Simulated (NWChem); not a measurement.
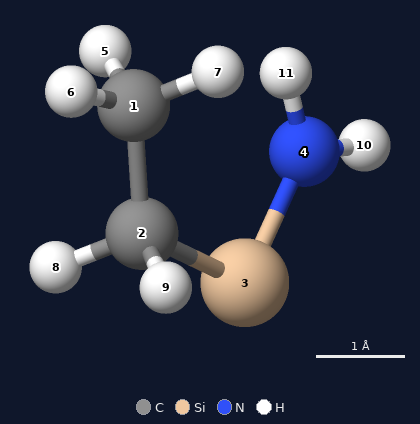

Figure 1. The structure (ball-and-stick view, seen at a tilt; atoms are numbered from 1 in the order of the input).

**Energy and gradient calculation, with input and output: C$_{2}$H$_{7}$NSi**

C$_{2}$H$_{7}$NSi, SMILES CC[Si]N, computed with HF/STO-3G, RHF (NWChem 7.3.0).

The geometry comes from this level: PBE0-D4/def2-TZVP.

## Input
```python
from ase.io import read
from ase.calculators.nwchem import NWChem

atoms = read('c2h7nsi.xyz')

calc = NWChem(
    label='c2h7nsi',
    theory='scf',
    memory='2200 mb',
    basis='STO-3G',
    basispar='spherical bse',
    scf={'nopen': '0', 'rhf': None, 'thresh': '1e-08', 'maxiter': '80'},
)
atoms.calc = calc

forces = atoms.get_forces()
print(f"energy = {atoms.get_potential_energy():.6f} eV")
print("forces (eV/A):")
for s, f in zip(atoms.symbols, forces):
    print(f"{s:2s} {f[0]:10.5f} {f[1]:10.5f} {f[2]:10.5f}")
print("dipole (e A):", atoms.get_dipole_moment().round(4))
```

## File c2h7nsi.xyz
```
11

C     -0.445700     1.127200     0.097200
C     -0.365000    -0.072000     1.029000
Si     0.452400    -1.705100     0.459000
N      0.906600    -1.274300    -1.129900
H     -1.010800     0.894000    -0.810300
H     -0.939600     1.981600     0.568100
H      0.548600     1.464800    -0.210600
H     -1.368600    -0.362700     1.372300
H      0.156900     0.196000     1.959300
H      1.378700    -1.925000    -1.737200
H      0.751700    -0.381800    -1.576400
```

## File c2h7nsi.nwi
```
title "c2h7nsi"

permanent_dir c2h7nsi

scratch_dir c2h7nsi

start c2h7nsi

geometry units angstrom nocenter noautosym noautoz
  C  -4.4569999999999999e-01 1.1272000000000000e+00 9.7199999999999995e-02
  C  -3.6499999999999999e-01 -7.1999999999999995e-02 1.0289999999999999e+00
  Si 4.5240000000000002e-01 -1.7051000000000001e+00 4.5900000000000002e-01
  N  9.0659999999999996e-01 -1.2743000000000000e+00 -1.1298999999999999e+00
  H  -1.0107999999999999e+00 8.9400000000000002e-01 -8.1030000000000002e-01
  H  -9.3959999999999999e-01 1.9816000000000000e+00 5.6810000000000005e-01
  H  5.4859999999999998e-01 1.4648000000000001e+00 -2.1060000000000001e-01
  H  -1.3686000000000000e+00 -3.6270000000000002e-01 1.3723000000000001e+00
  H  1.5690000000000001e-01 1.9600000000000001e-01 1.9593000000000000e+00
  H  1.3787000000000000e+00 -1.9250000000000000e+00 -1.7372000000000001e+00
  H  7.5170000000000003e-01 -3.8179999999999997e-01 -1.5764000000000000e+00
end

memory 2200 mb

basis spherical bse noprint
   * library STO-3G
end

scf
  nopen 0
  rhf
  thresh 1e-08
  maxiter 80
end

task scf gradient
```

Hardware: 1 thread of Intel Xeon @ 2.90GHz (Ice Lake), 16 GiB of memory available, shared host.

Command:
```bash
export ASE_NWCHEM_COMMAND="nwchem PREFIX.nwi > PREFIX.nwo"
python run.py
```

## Output
```
energy = -11380.270459 eV
forces (eV/A):
C    -0.11292    0.90503   -0.56343
C     0.01676   -1.18224    1.08321
Si    0.25474    0.06937   -0.72701
N    -0.60616   -0.07718    1.64705
H     0.17658    0.05703    0.27177
H     0.10511   -0.22255   -0.06052
H    -0.29629   -0.11488    0.09097
H     0.35857    0.38623   -0.32262
H    -0.22831    0.17124   -0.54986
H     0.24215   -0.18471   -0.45329
H     0.08978    0.19263   -0.41636
dipole (e A): [ 0.0752 -0.0393 -0.1579]
```

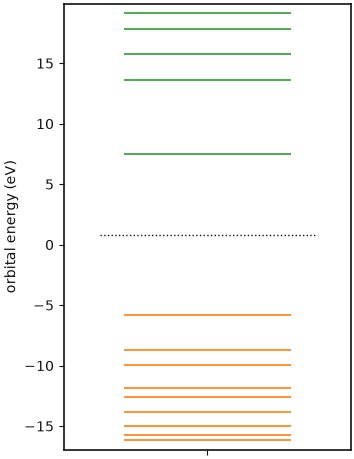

Figure 2. Orbital energies near the frontier; the dotted line parts filled from empty levels, and levels within 0.02 eV of each other stand side by side. Highest filled −5.84 eV, lowest empty 7.49 eV, 13.33 eV apart.

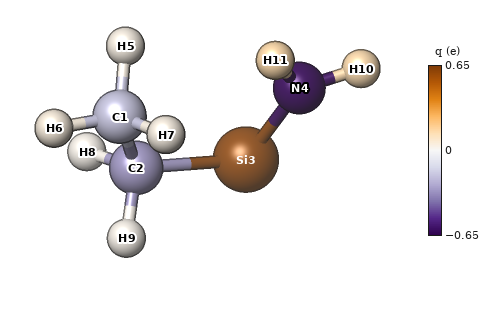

Figure 3. Mulliken charges, as the colour of each atom (ball-and-stick view, seen at a tilt; atoms are numbered from 1 in the order of the input). By element: C −0.31 to −0.18, Si +0.62, N −0.62 and H +0.03 to +0.15 e.

## Summary

| quantity | value |
| --- | --- |
| outcome | converged |
| total energy | −418.217229 hartree |
| basis functions | 31 |
| largest force | 1.757 eV/Å |
| HOMO | −5.84 eV |
| LUMO | 7.49 eV |
| dipole moment | 0.86 D |
| wall time | 3.9 s |
| peak memory | 0.099 GiB |
